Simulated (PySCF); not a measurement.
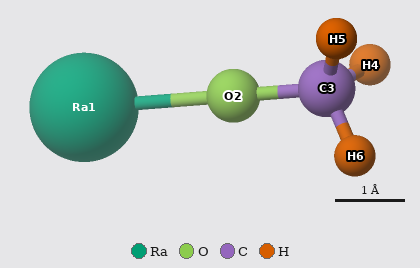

The input geometry of the first run (ball-and-stick view, seen at a tilt; atoms are numbered from 1 in the order of the input). Sticks mark near contacts. Bond lengths as drawn: C–H 1.11 Å, C–O 1.41 Å and O–Ra 2.26 Å.

# CH3ORa: a failed or faulty run and its cure

System: CH3ORa, charge +1.
Method of the first run: RKS PBE, Ra CRENBL with ECP78, O def2-SVP, C def2-SVP, H def2-SVP; non-relativistic Hamiltonian with a scalar-relativistic core potential; density fitting (PySCF 2.14.0).

Some settings of this run were made unusual or wrong on purpose. Text and figures count atoms from 1; the logs count them from 0 in places.

Input, the first run:
```python
mol = gto.M(atom='''
Ra    -0.00000    -0.00000    -0.29309
O      0.00002     0.00001     1.96236
C      0.00004     0.00002     3.36883
H     -1.03598     0.00003     3.77885
H      0.51805    -0.89720     3.77884
H      0.51807     0.89725     3.77882''',
    basis={'Ra': 'CRENBL', 'O': 'def2-SVP', 'C': 'def2-SVP', 'H': 'def2-SVP'},
    ecp={'Ra': 'CRENBL'},
    charge=1, spin=0)
mf = dft.RKS(mol, xc='PBE')
mf.grids.atom_grid = (15, 26)  # f atoms: at least (60, 302), unpruned
mf = mf.density_fit()  # Ra AutoAux, O def2-universal-JKFIT, C def2-universal-JKFIT, H def2-universal-JKFIT
mf.conv_tol = 1e-08; mf.max_cycle = 55
mf.kernel(dm0)
```

The script is an equivalent of the set-up of the self-consistent field. The run itself was carried out by a driver, which started from the orbitals of the step before it where there was one and computed the further properties.

Launched with:
```bash
OMP_NUM_THREADS=2 python <driver script>
```

Hardware: 2 threads of AMD EPYC (Zen 5), 24 GiB of memory available, shared host.

Output (the first run):
```
init E= -142.32003318481
  HOMO = -0.264166983046656  LUMO = -0.262242598185077  gap/eV = 0.05237
cycle= 1 E= -135.935886948025  delta_E= 6.38  |g|= 2.72  |ddm|= 64.5
  HOMO = -0.746003579984841  LUMO = -0.667009243339354  gap/eV = 2.14955
cycle= 2 E= -117.134263287547  delta_E= 18.8  |g|= 5.81  |ddm|= 65.9
  HOMO = -0.561083417027591  LUMO = -0.288877334423727  gap/eV = 7.40710
cycle= 3 E= -138.413465039367  delta_E= -21.3  |g|= 1.44  |ddm|= 8.66
  HOMO = -0.290382007394771  LUMO = -0.198359085362412  gap/eV = 2.50407
cycle= 4 E= -138.523603959359  delta_E= -0.11  |g|= 1.31  |ddm|= 3.61
  HOMO = -0.323637490206145  LUMO = -0.222115011553967  gap/eV = 2.76257
cycle= 5 E= -138.880636700729  delta_E= -0.357  |g|= 0.161  |ddm|= 1.28
  HOMO = -0.318813553774213  LUMO = -0.238690558556534  gap/eV = 2.18026
cycle= 6 E= -138.888128638886  delta_E= -0.00749  |g|= 0.0779  |ddm|= 0.541
  HOMO = -0.313955804790378  LUMO = -0.237781229408352  gap/eV = 2.07282
cycle= 7 E= -138.889521062995  delta_E= -0.00139  |g|= 0.0174  |ddm|= 0.111
  HOMO = -0.314975713853994  LUMO = -0.237848150159181  gap/eV = 2.09875
cycle= 8 E= -138.889591670368  delta_E= -7.06e-05  |g|= 0.00495  |ddm|= 0.0298
  HOMO = -0.315473635225319  LUMO = -0.237737749649266  gap/eV = 2.11530
cycle= 9 E= -138.889598364349  delta_E= -6.69e-06  |g|= 0.00155  |ddm|= 0.00742
  HOMO = -0.315626936101623  LUMO = -0.237690909864121  gap/eV = 2.12075
cycle= 10 E= -138.889599047483  delta_E= -6.83e-07  |g|= 0.000278  |ddm|= 0.00223
  HOMO = -0.31564059637996  LUMO = -0.237682444622578  gap/eV = 2.12135
cycle= 11 E= -138.889599069963  delta_E= -2.25e-08  |g|= 4.69e-05  |ddm|= 0.000545
  HOMO = -0.315643474085461  LUMO = -0.237681234542219  gap/eV = 2.12146
cycle= 12 E= -138.889599070608  delta_E= -6.45e-10  |g|= 9.46e-06  |ddm|= 8.44e-05
  HOMO = -0.31564753901325  LUMO = -0.237681316590841  gap/eV = 2.12157
Extra cycle  E= -138.88959907044  delta_E= 1.68e-10  |g|= 2.88e-05  |ddm|= 4.56e-05
converged SCF energy = -138.88959907044
```

What should be changed in this input?

Some settings of this run were drawn to be unusual or wrong. It converged; results that depend on the unusual settings are not reference values.

A run of the same system that converges differs from this input as follows (lines with − go, lines with + come):
```diff
-mf.grids.atom_grid = (15, 26)  # f atoms: at least (60, 302), unpruned
+mf.grids.atom_grid = (75, 302)  # f atoms: at least (60, 302), unpruned
-mf.conv_tol = 1e-08; mf.max_cycle = 55
+mf.conv_tol = 1e-09; mf.max_cycle = 55
```

Output (the second run):
```
init E= -138.846550880397
  HOMO = -0.332626422429482  LUMO = -0.237159323731763  gap/eV = 2.59779
cycle= 1 E= -138.846550946874  delta_E= -6.65e-08  |g|= 0.000338  |ddm|= 0.00166
  HOMO = -0.332525779873558  LUMO = -0.237162515458991  gap/eV = 2.59497
cycle= 2 E= -138.846550783708  delta_E= 1.63e-07  |g|= 0.000937  |ddm|= 0.0016
  HOMO = -0.33261189374473  LUMO = -0.237159700006835  gap/eV = 2.59739
cycle= 3 E= -138.84655096711  delta_E= -1.83e-07  |g|= 7.75e-05  |ddm|= 0.00128
  HOMO = -0.332605286864682  LUMO = -0.237161457539113  gap/eV = 2.59716
cycle= 4 E= -138.846550968567  delta_E= -1.46e-09  |g|= 7.26e-06  |ddm|= 0.000101
  HOMO = -0.332605722998152  LUMO = -0.237161211259782  gap/eV = 2.59718
cycle= 5 E= -138.846550968579  delta_E= -1.21e-11  |g|= 2.81e-06  |ddm|= 1.24e-05
  HOMO = -0.332604922337329  LUMO = -0.237161202167233  gap/eV = 2.59716
Extra cycle  E= -138.846550968573  delta_E= 6.11e-12  |g|= 5.73e-06  |ddm|= 1.12e-05
converged SCF energy = -138.846550968573
```

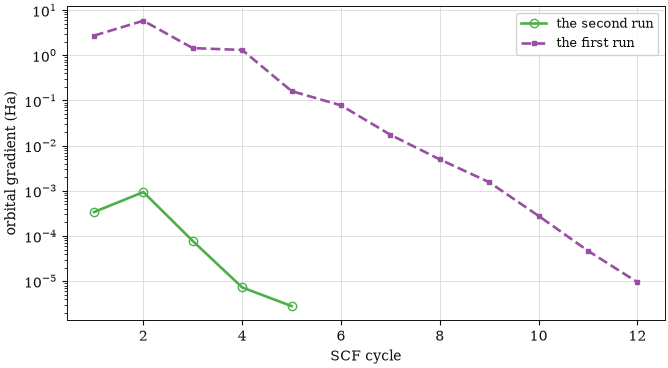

Convergence of the two runs: orbital gradient against the SCF cycle. The second run takes 5 cycles in all, and the first run takes 12.

The two runs side by side:

| quantity | the first run | the second run |
| --- | --- | --- |
| outcome | converged | converged |
| total energy (hartree) | −138.889599 | −138.846551 |
| HOMO (eV) | −8.59 | −9.05 |
| LUMO (eV) | −6.47 | −6.45 |
| largest force (eV/Å) | 1.958 | 0.016 |
| SCF iterations | 12 | 5 |
| basis functions | 83 | 83 |
| wall time (shared host) | 1.1 s | 3.8 s |

The energy of the second run is 27.0 kcal/mol higher, which comes mainly from the change of cutoff or grids; a solver setting shouldn't move a converged energy. The largest force goes from 1.958 to 0.016 eV/Å. The HOMO goes from −8.59 to −9.05 eV. The SCF takes 5 iterations against 12.
